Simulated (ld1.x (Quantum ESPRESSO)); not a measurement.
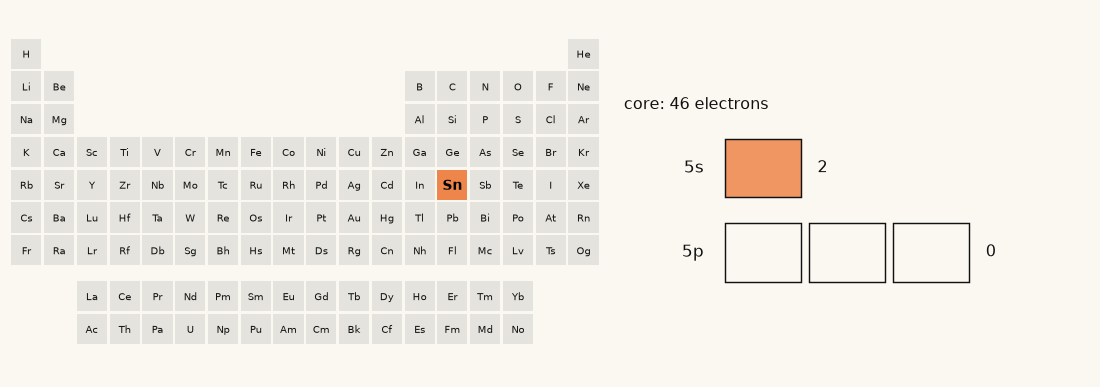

Figure 1. Left, the place of tin in the periodic table; right, the valence shells of the reference configuration: a box for each of the 2l + 1 orbitals, shaded by the share of the shell that is filled, with the electron count at the right.

Run report: Sn, pseudopotential generation

- system: tin (Sn, Z = 50), core [Kr] 4d10, reference valence 5s2 5p0 (an ion of charge +2), valence charge 4.
- method: PAW potential, PBE, fully relativistic, made with ld1.x (Quantum ESPRESSO) 7.5

## The input
```
 &input
   title='Sn', zed=50., rel=2, dft='PBE', iswitch=3,
   config='[Kr] 4d10 5s2 5p0', rel_dist='average',
   nld=3, rlderiv=2.95, eminld=-4.0, emaxld=5.0, deld=0.02
 /
 &inputp
   pseudotype=3, lpaw=.true., tm=.true., lloc=-1, rcloc=1.25,
   nlcc=.true., new_core_ps=.true., rcore=1.45,
   which_augfun='PSQ', rmatch_augfun_nc=.true.,
   file_pseudopw='Sn.UPF', file_wfcaegen='ae.wfc', file_wfcncgen='nc.wfc', file_beta='beta', file_chi='chi', file_wfcusgen='us.wfc'
 /
4
5S  1  0   2.00   0.00  1.25  1.60  0.0
5S  1  0   0.00  -1.00  1.25  1.60  0.0
5P  2  1   0.00   0.00  2.00  2.70  0.0
5P  2  1   0.00  -0.95  2.00  2.70  0.0
 &test
   configts(1)='5s2 5p0'
 /
```

Launched with:
```bash
ld1.x < Sn.in > Sn.out
```

## Output
```
     Program LD1 v.7.5
     --------------------------- All-electron run ----------------------------

     Sn
     dirac relativistic calculation

     atomic number is 50.00
     dft =PBE   lsd =0 sic =0 latt =0  beta=0.20 tr2=1.0E-14
     Exchange-correlation= PBE
                           (   1   4   3   4   0   0   0)
     mesh =1243 r(mesh) = 100.78374 a.u. xmin = -7.00 dx = 0.01250
     1 Ry =  13.60569312 eV, c = 137.03599908

     n l j   nl                  e(Ry)          e(Ha)          e(eV)
     Spin orbit split results
     1 0 0.5 1S 1( 2.00)     -2132.4041     -1066.2020    -29012.8354
     2 0 0.5 2S 1( 2.00)      -322.9131      -161.4566     -4393.4572
     2 1 0.5 2P 1( 2.00)      -301.7038      -150.8519     -4104.8896
     2 1 1.5 2P 1( 4.00)      -284.7519      -142.3760     -3874.2471
     3 0 0.5 3S 1( 2.00)       -63.3555       -31.6777      -861.9951
     3 1 0.5 3P 1( 2.00)       -54.7420       -27.3710      -744.8027
     3 1 1.5 3P 1( 4.00)       -51.6464       -25.8232      -702.6856
     4 0 0.5 4S 1( 2.00)       -11.1194        -5.5597      -151.2869
     4 1 0.5 4P 1( 2.00)        -8.2565        -4.1282      -112.3350
     4 1 1.5 4P 1( 4.00)        -7.7001        -3.8501      -104.7655
     3 2 1.5 3D 1( 4.00)       -36.4288       -18.2144      -495.6392
     3 2 2.5 3D 1( 6.00)       -35.7899       -17.8949      -486.9459
     4 2 1.5 4D 1( 4.00)        -3.2211        -1.6105       -43.8248
     4 2 2.5 4D 1( 6.00)        -3.1440        -1.5720       -42.7758
     5 0 0.5 5S 1( 2.00)        -1.9172        -0.9586       -26.0852
     5 1 0.5 5P 1( 0.00)        -1.3434        -0.6717       -18.2774
     5 1 1.5 5P 1( 0.00)        -1.2916        -0.6458       -17.5732
     Averaged results
     1 0     1S 1( 2.00)     -2132.4041     -1066.2020    -29012.8354
     2 0     2S 1( 2.00)      -322.9131      -161.4566     -4393.4572
     2 1     2P 1( 6.00)      -290.4025      -145.2013     -3951.1279
     3 0     3S 1( 2.00)       -63.3555       -31.6777      -861.9951
     3 1     3P 1( 6.00)       -52.6783       -26.3391      -716.7246
     4 0     4S 1( 2.00)       -11.1194        -5.5597      -151.2869
     4 1     4P 1( 6.00)        -7.8856        -3.9428      -107.2887
     3 2     3D 1(10.00)       -36.0454       -18.0227      -490.4232
     4 2     4D 1(10.00)        -3.1748        -1.5874       -43.1954
     5 0     5S 1( 2.00)        -1.9172        -0.9586       -26.0852
     5 1     5P 1( 0.00)        -1.3089        -0.6544       -17.8079

     final scf error:  2.7E-15 reached in  19 iterations

     Etot =  -12356.477228 Ry,   -6178.238614 Ha, -168118.437247 eV

     Ekin =   13011.579865 Ry,    6505.789932 Ha,  177031.562683 eV
     Encl =  -29934.020888 Ry,  -14967.010444 Ha, -407273.102133 eV
     Eh   =    4895.538768 Ry,    2447.769384 Ha,   66607.198151 eV
     Exc  =    -329.574973 Ry,    -164.787487 Ha,   -4484.095947 eV

     normalization and overlap integrals

     s(1S/1S) =  1.000000  <r> =   0.0291  <r2> =    0.0011  r(max) =   0.0188
     s(2S/2S) =  1.000000  <r> =   0.1251  <r2> =    0.0185  r(max) =   0.1068
     s(2P/2P) =  1.000000  <r> =   0.1058  <r2> =    0.0138  r(max) =   0.0821
     s(2P/2P) =  1.000000  <r> =   0.1112  <r2> =    0.0151  r(max) =   0.0863
     s(3S/3S) =  1.000000  <r> =   0.3391  <r2> =    0.1316  r(max) =   0.3090
     s(3P/3P) =  1.000000  <r> =   0.3299  <r2> =    0.1265  r(max) =   0.2939
     s(3P/3P) =  1.000000  <r> =   0.3411  <r2> =    0.1350  r(max) =   0.3051
     s(4S/4S) =  1.000000  <r> =   0.8186  <r2> =    0.7584  r(max) =   0.7505
     s(4P/4P) =  1.000000  <r> =   0.8655  <r2> =    0.8562  r(max) =   0.7695
     s(4P/4P) =  1.000000  <r> =   0.8952  <r2> =    0.9159  r(max) =   0.7989
     s(3D/3D) =  1.000000  <r> =   0.3125  <r2> =    0.1160  r(max) =   0.2498
     s(3D/3D) =  1.000000  <r> =   0.3161  <r2> =    0.1185  r(max) =   0.2530
     s(4D/4D) =  1.000000  <r> =   1.0832  <r2> =    1.3901  r(max) =   0.8829
     s(4D/4D) =  1.000000  <r> =   1.0971  <r2> =    1.4265  r(max) =   0.8940
     s(5S/5S) =  1.000000  <r> =   2.2166  <r2> =    5.5360  r(max) =   1.9406
     s(5P/5P) =  1.000000  <r> =   2.6188  <r2> =    7.7644  r(max) =   2.2546
     s(5P/5P) =  1.000000  <r> =   2.7038  <r2> =    8.2680  r(max) =   2.3408

     ------------------------ End of All-electron run ------------------------

     --------------------- Generating PAW atomic setup --------------------

      Generating local potential from pseudized AE potential:
      Matching radius rcloc =   1.2500

      Local pseudo, rcloc= 1.237 Estimated cut-off energy=    15.88 Ry

      Computing core charge for nlcc:

       r > 1.46 : true rho core
      Core charge pseudized with two Bessel functions
      Integrated core pseudo-charge :  19.58

     Fully relativistic calculation: |psi|^2

     Wfc 5S LC norm =  0.99991408 SC norm =  0.00008454 missing  0.00000139
     Speed at rcutus      1.144 a.u.,  v/c =  0.008346,  (v/c)^2 =  0.00006965

     Wfc 5P LC norm =  0.99993898 SC norm =  0.00006059 missing  0.00000043
     Speed at rcutus      0.543 a.u.,  v/c =  0.003966,  (v/c)^2 =  0.00001573

     Wfc 5P LC norm =  0.99994244 SC norm =  0.00005396 missing  0.00000360
     Speed at rcutus      0.568 a.u.,  v/c =  0.004147,  (v/c)^2 =  0.00001720
      Wfc-us  5S rcutus= 1.589  Estimated cut-off energy=    46.99 Ry
      Wfc-us  5S rcutus= 1.589  Estimated cut-off energy=    16.61 Ry
      Wfc-us  5P rcutus= 2.686  Estimated cut-off energy=    10.81 Ry
      Wfc-us  5P rcutus= 2.686  Estimated cut-off energy=    10.73 Ry
      Wfc-us  5P rcutus= 2.686  Estimated cut-off energy=    11.75 Ry
      Wfc-us  5P rcutus= 2.686  Estimated cut-off energy=    11.46 Ry

     Required augmentation: PSQ   radius:    2.700000

     Q pseudized with Bessel functions
     Expected ecutrho=     114.5771 due to l1=  0   l2=  1

     Estimated PAW energy = -333.099024 Ryd

     The PAW screened D coefficients
    10.88535     0.73138     0.00000     0.00000     0.00000     0.00000
     0.73138     0.60798     0.00000     0.00000     0.00000     0.00000
     0.00000     0.00000     1.47215     0.00000     1.06978     0.00000
     0.00000     0.00000     0.00000     1.34152     0.00000     0.99155
     0.00000     0.00000     1.06978     0.00000     0.77913     0.00000
     0.00000     0.00000     0.00000     0.99155     0.00000     0.73402

     The PAW descreened D coefficients (US)
    -4.35946     0.75973     0.00000     0.00000     0.00000     0.00000
     0.75973     2.50959     0.00000     0.00000     0.00000     0.00000
     0.00000     0.00000     0.73280     0.00000     0.50453     0.00000
     0.00000     0.00000     0.00000     0.84012     0.00000     0.59514
     0.00000     0.00000     0.50453     0.00000     0.34611     0.00000
     0.00000     0.00000     0.00000     0.59514     0.00000     0.42076

     ------------------- End of pseudopotential generation -------------------

     --------------------------- All-electron run ----------------------------

     Sn
     dirac relativistic calculation

     atomic number is 50.00
     dft = SLA  PW   PBX  PBC   lsd =0 sic =0 latt =0  beta=0.20 tr2=1.0E-14
     Exchange-correlation=  SLA  PW   PBX  PBC
                           (   1   4   3   4   0   0   0)
     mesh =1243 r(mesh) = 100.78374 a.u. xmin = -7.00 dx = 0.01250
     1 Ry =  13.60569312 eV, c = 137.03599908

     n l j   nl                  e(Ry)          e(Ha)          e(eV)
     Spin orbit split results
     1 0 0.5 1S 1( 2.00)     -2132.4041     -1066.2020    -29012.8354
     2 0 0.5 2S 1( 2.00)      -322.9131      -161.4566     -4393.4572
     2 1 0.5 2P 1( 2.00)      -301.7038      -150.8519     -4104.8896
     2 1 1.5 2P 1( 4.00)      -284.7519      -142.3760     -3874.2471
     3 0 0.5 3S 1( 2.00)       -63.3555       -31.6777      -861.9951
     3 1 0.5 3P 1( 2.00)       -54.7420       -27.3710      -744.8027
     3 1 1.5 3P 1( 4.00)       -51.6464       -25.8232      -702.6856
     4 0 0.5 4S 1( 2.00)       -11.1194        -5.5597      -151.2869
     4 1 0.5 4P 1( 2.00)        -8.2565        -4.1282      -112.3350
     4 1 1.5 4P 1( 4.00)        -7.7001        -3.8501      -104.7655
     3 2 1.5 3D 1( 4.00)       -36.4288       -18.2144      -495.6392
     3 2 2.5 3D 1( 6.00)       -35.7899       -17.8949      -486.9459
     4 2 1.5 4D 1( 4.00)        -3.2211        -1.6105       -43.8248
     4 2 2.5 4D 1( 6.00)        -3.1440        -1.5720       -42.7758
     5 0 0.5 5S 1( 2.00)        -1.9172        -0.9586       -26.0852
     5 1 0.5 5P 1( 0.00)        -1.3434        -0.6717       -18.2774
     5 1 1.5 5P 1( 0.00)        -1.2916        -0.6458       -17.5732
     Averaged results
     1 0     1S 1( 2.00)     -2132.4041     -1066.2020    -29012.8354
     2 0     2S 1( 2.00)      -322.9131      -161.4566     -4393.4572
     2 1     2P 1( 6.00)      -290.4025      -145.2013     -3951.1279
     3 0     3S 1( 2.00)       -63.3555       -31.6777      -861.9951
     3 1     3P 1( 6.00)       -52.6783       -26.3391      -716.7246
     4 0     4S 1( 2.00)       -11.1194        -5.5597      -151.2869
     4 1     4P 1( 6.00)        -7.8856        -3.9428      -107.2887
     3 2     3D 1(10.00)       -36.0454       -18.0227      -490.4232
     4 2     4D 1(10.00)        -3.1748        -1.5874       -43.1954
     5 0     5S 1( 2.00)        -1.9172        -0.9586       -26.0852
     5 1     5P 1( 0.00)        -1.3089        -0.6544       -17.8079

     final scf error:  2.7E-15 reached in  19 iterations

     Etot =  -12356.477228 Ry,   -6178.238614 Ha, -168118.437247 eV

     Ekin =   13011.579865 Ry,    6505.789932 Ha,  177031.562683 eV
     Encl =  -29934.020888 Ry,  -14967.010444 Ha, -407273.102133 eV
     Eh   =    4895.538768 Ry,    2447.769384 Ha,   66607.198151 eV
     Exc  =    -329.574973 Ry,    -164.787487 Ha,   -4484.095947 eV

     normalization and overlap integrals

     s(1S/1S) =  1.000000  <r> =   0.0291  <r2> =    0.0011  r(max) =   0.0188
     s(2S/2S) =  1.000000  <r> =   0.1251  <r2> =    0.0185  r(max) =   0.1068
     s(2P/2P) =  1.000000  <r> =   0.1058  <r2> =    0.0138  r(max) =   0.0821
     s(2P/2P) =  1.000000  <r> =   0.1112  <r2> =    0.0151  r(max) =   0.0863
     s(3S/3S) =  1.000000  <r> =   0.3391  <r2> =    0.1316  r(max) =   0.3090
     s(3P/3P) =  1.000000  <r> =   0.3299  <r2> =    0.1265  r(max) =   0.2939
     s(3P/3P) =  1.000000  <r> =   0.3411  <r2> =    0.1350  r(max) =   0.3051
     s(4S/4S) =  1.000000  <r> =   0.8186  <r2> =    0.7584  r(max) =   0.7505
     s(4P/4P) =  1.000000  <r> =   0.8655  <r2> =    0.8562  r(max) =   0.7695
     s(4P/4P) =  1.000000  <r> =   0.8952  <r2> =    0.9159  r(max) =   0.7989
     s(3D/3D) =  1.000000  <r> =   0.3125  <r2> =    0.1160  r(max) =   0.2498
     s(3D/3D) =  1.000000  <r> =   0.3161  <r2> =    0.1185  r(max) =   0.2530
     s(4D/4D) =  1.000000  <r> =   1.0832  <r2> =    1.3901  r(max) =   0.8829
     s(4D/4D) =  1.000000  <r> =   1.0971  <r2> =    1.4265  r(max) =   0.8940
     s(5S/5S) =  1.000000  <r> =   2.2166  <r2> =    5.5360  r(max) =   1.9406
     s(5P/5P) =  1.000000  <r> =   2.6188  <r2> =    7.7644  r(max) =   2.2546
     s(5P/5P) =  1.000000  <r> =   2.7038  <r2> =    8.2680  r(max) =   2.3408

     ------------------------ End of All-electron run ------------------------

     Computing logarithmic derivative in   2.94983

       Warning: n=1, l=0 expected 0 nodes, found 1
       Setting wfc to zero for this iteration
       (This warning will only be printed once per wavefunction)

       Zero norm: self consistency problem; state:  1 (l=  0, j=0.5)
       Zero norm: self consistency problem; state:  1 (l=  0, j=0.5)
       Zero norm: self consistency problem; state:  1 (l=  0, j=0.5)

 %%%%%%%%%%%%%%%%%%%%%%%%%%%%%%%%%%%%%%%%%%%%%%%%%%%%%%%%%%%%%%%%%%%%%%%%%%%%%%
     Error in routine run_pseudo (1):
     Errors in PS-KS equation
 %%%%%%%%%%%%%%%%%%%%%%%%%%%%%%%%%%%%%%%%%%%%%%%%%%%%%%%%%%%%%%%%%%%%%%%%%%%%%%

     stopping ...
```

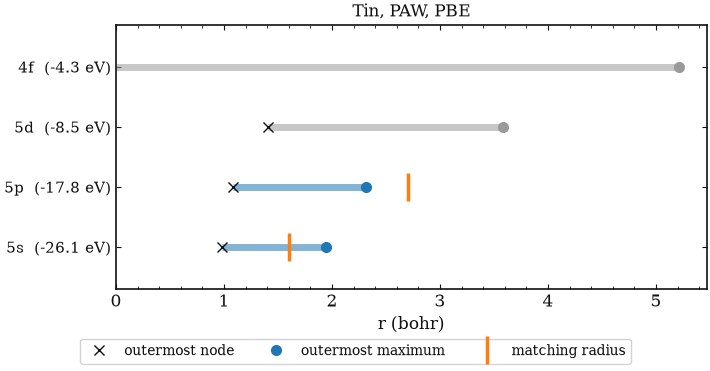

Figure 2. Outer shells of the all-electron reference atom: each bar runs from the outermost node (or the nucleus) to the outermost maximum of u(r); the tick is the radius chosen for the pseudo-wave. Shells without a tick have no pseudo-wave of their own. Levels, nodes and maxima are from ld1.x, scalar-relativistic.

- Radii against the shells: 5s: 1.60 bohr, between node and maximum; 5p: 2.70 bohr, outside the maximum.

## What the run reported

- outcome: ended with an error
- hardware: 1 CPU thread, shared host

## What went wrong

The generator stopped with the message “run_pseudo: Errors in PS-KS equation”. In words: the pseudo-atom solver did not find the valence states with the expected number of nodes, which is the usual sign of a ghost state.

Cost: the calculation behind this lasted 0.49 s of wall time on one thread (processor not recorded).
